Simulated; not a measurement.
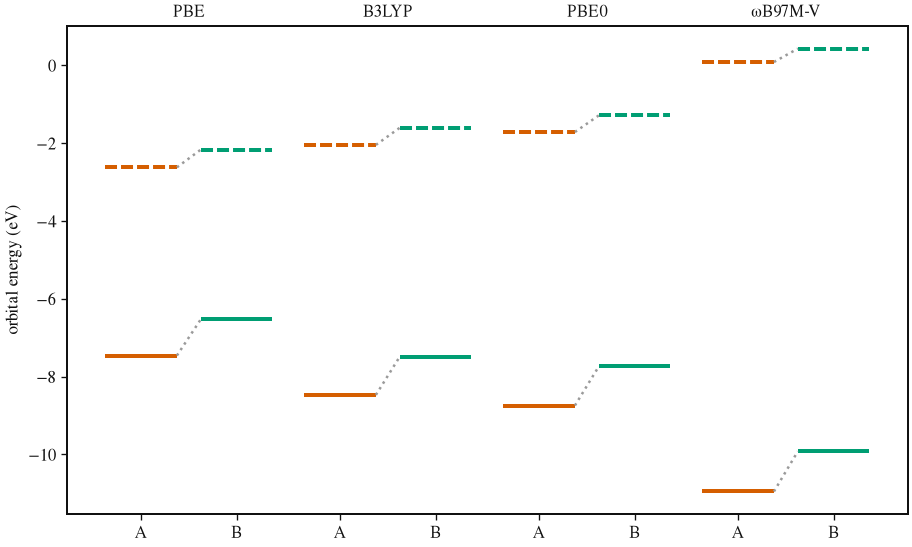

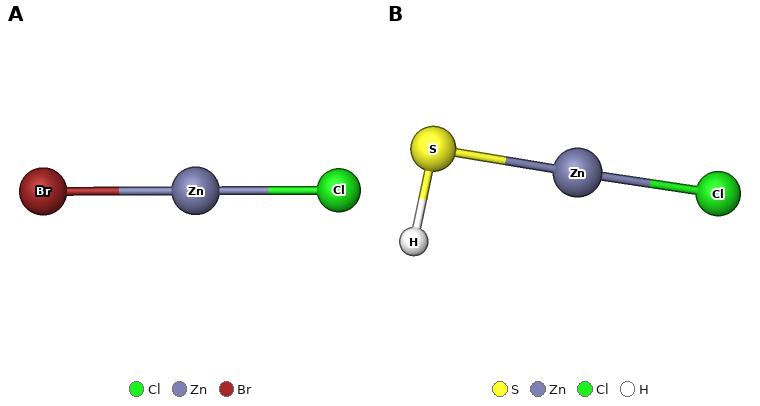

One change: A, ZnBrCl (SMILES [Cl][Zn][Br]), becomes B, ZnHSCl (SMILES [SH][Zn][Cl]). Br on Zn is replaced by SH. HOMO (solid) and LUMO (dashed) computed in def2-TZVPP at PBE0-D4/def2-TZVP geometries, both minima by their frequencies, gas phase. Empty levels above zero depend strongly on the basis.

Question: What does the change do to HOMO and LUMO?

Answer: PBE: the HOMO rises by 0.93 eV, the LUMO rises by 0.46 eV, and the separation goes from 4.84 to 4.36 eV. B3LYP: the HOMO rises by 0.99 eV, the LUMO rises by 0.44 eV, and the separation goes from 6.43 to 5.88 eV. PBE0: the HOMO rises by 1.01 eV, the LUMO rises by 0.43 eV, and the separation goes from 7.03 to 6.45 eV. ωB97M-V: the HOMO rises by 1.03 eV, the LUMO rises by 0.34 eV, and the separation goes from 11.04 to 10.35 eV.

Question: Do the functionals agree on the effect?

Answer: They agree on the direction for both levels; the HOMO shift lies between 0.93 and 1.03 eV and the LUMO shift between 0.34 and 0.46 eV, while the separations themselves differ by up to 6.2 eV between functionals.
